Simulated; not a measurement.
# SiAg2: a trial structure relaxed

Where does SiAg2 go from the start given, CaC2 type (I4/mmm, No. 139)?

Computed with an electronic-structure code (DFT PBE, scalar-relativistic, plane waves, PAW, unless a step's input says otherwise).

**1. The system as given**

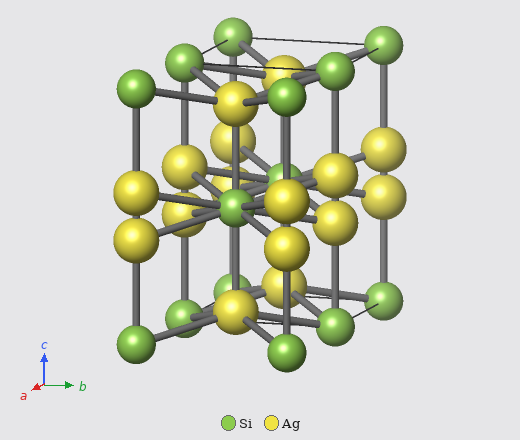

The starting structure, seen slightly off an axis (silicon green, silver yellow). 2×1×1 cells are drawn. Atoms on the faces are drawn again on the opposite ones. The cell drawn here is the conventional one.

As a file:

```cif
data_structure
_symmetry_space_group_name_H-M 'P 1'
_symmetry_Int_Tables_number 1
_cell_length_a 4.4484
_cell_length_b 4.4484
_cell_length_c 4.4484
_cell_angle_alpha 124.999
_cell_angle_beta 124.999
_cell_angle_gamma 81.541
_cell_volume 56.86
loop_
_atom_site_label
_atom_site_type_symbol
_atom_site_fract_x
_atom_site_fract_y
_atom_site_fract_z
_atom_site_occupancy
Si1 Si 0.00000 0.00000 0.00000 1
Ag1 Ag 0.59300 0.59300 0.00000 1
Ag2 Ag 0.40700 0.40700 0.00000 1
```

**2. A first look at the start**

Contents of input.yaml:

```yaml
crystal:
  lattice:
    - [-2.0541068698, 2.0541068698, 3.3689464857]
    - [2.0541068698, -2.0541068698, 3.3689464857]
    - [2.0541068698, 2.0541068698, -3.3689464857]
  atoms:
    - { symbol: Si, position: [0.0, 0.0, 0.0] }
    - { symbol: Ag, position: [0.593, 0.593, 0.0] }
    - { symbol: Ag, position: [0.407, 0.407, 0.0] }
basis:
  ecutwfc: 420
kpoints:
  mp_grid: { grid: [6, 6, 6] }
hamiltonian:
  xc: pbe
scf:
  occupations: { method: gaussian, width: 0.1 }
  lower_state_search: "off"
output:
  forces: true
  stress: true
  eigenvalues: true
```

Launch:

```sh
dft run input.yaml --threads 1 --pin off --max-ram 2560MiB --backend cpu --events-out ev --progress --plain --runs-dir out
```

The log of the run, shortened:

```text
Warning: RAYON_NUM_THREADS=1 ignored (pool sized by the plan → 1); use --threads N
[...]
Pseudopotentials: kind: paw
Pseudopotential: Si, paw, valence charge 4, recommended cutoff 420 eV (normal), Si.paw
Pseudopotential: Ag, paw, valence charge 19, recommended cutoff 420 eV (normal), Ag.paw
Functional definition: PBE
[...]
Crystal: 3 atoms, lattice volume = 56.859 Å³
Basis set: ecut = 420 eV, 1111 PW (Γ), exchange–correlation on 60×60×60 points (8 copies of the dense FFT grid, shifted against one another)
Bands: 26, of which v1, the nominal top of the filled ones, is band 21 counted from 1 (20 counted from 0)
Symmetry: 16 space group operations
Space group: I4/mmm (ITA 139), of the structure as read, at distance tolerance 3.8e-5 Å
[...]
SCF iter  10: F=-15719.389896 eV  HF=-15719.389896 eV  |F-HF|=6.30e-9  |Δ(HF+E_count)|=   1.49e-9  Δρ=1.04e-5  dr2=3.74e-8  ethr=2.38e-10  ⟨swp⟩=8.1  Hψ=3446  notcnv=0
[...]
SCF converged after 10 iterations
Free energy (F): -15719.389896 eV
[...]
E sigma→0 (E₀):  -15719.380474 eV
Entropy (-TS):   -0.018843 eV (-6.281 meV/atom)
Fermi energy:    13.099764 eV
[...]
--- Forces (eV/Å), atoms counted from 1 ---
  atom   1  Si     0.00000000     0.00000000     0.00000000
  atom   2  Ag    -0.00000000    -0.00000000   474.05745547
  atom   3  Ag     0.00000000    -0.00000000  -474.05745547
[...]
--- Stress (GPa, compression-positive) ---
       -4.147296      -0.000000       0.000000
       -0.000000      -4.147296       0.000000
        0.000000       0.000000    1667.769712
  P = ⅓ Tr σ = 553.1584 GPa (5531.584 kbar)
--- Band table (eV; the first three rows and the last of 30) ---
[... band rows left out ...]
[...]
```

It took 3.3 s on 1 thread of Arm Neoverse V1, shared host; peak memory 0.33 GiB.

Read-out: pressure 553.2 GPa, largest force 474.06 eV/Å, gap on this mesh none (metal). Stress or forces are large, so a loose relaxation on a coarse mesh comes first.

(Continued in part 2 of 3.)
